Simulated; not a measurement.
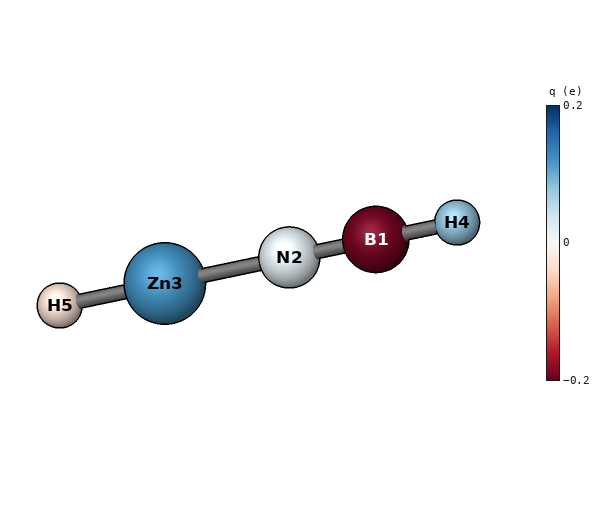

Atoms are coloured by their Mulliken charges. Computed geometry: PBE0-D4/def2-TZVP optimisation. No frequency run is at hand to confirm it as a minimum. Properties computed with RKS PBE0-D4/def2-TZVP.

### Which atom carries the highest charge (most positive or least negative)?

Zn3 (0.12 e).

### And the lowest?

B1 (−0.19 e).

List the Mulliken charges.

```tsv
atom	value (e)
B1	−0.19
N2	0.02
Zn3	0.12
H4	0.08
H5	−0.03
```

Mulliken values depend strongly on the basis set and can even reverse the polarity of a bond.

The PBE0-D4/def2-TZVP relaxation behind this (5 atoms in its input) needed 20 s (wall time) on 2 threads of Arm Neoverse V1. The host was shared, so the time is rough. The program was a development build.
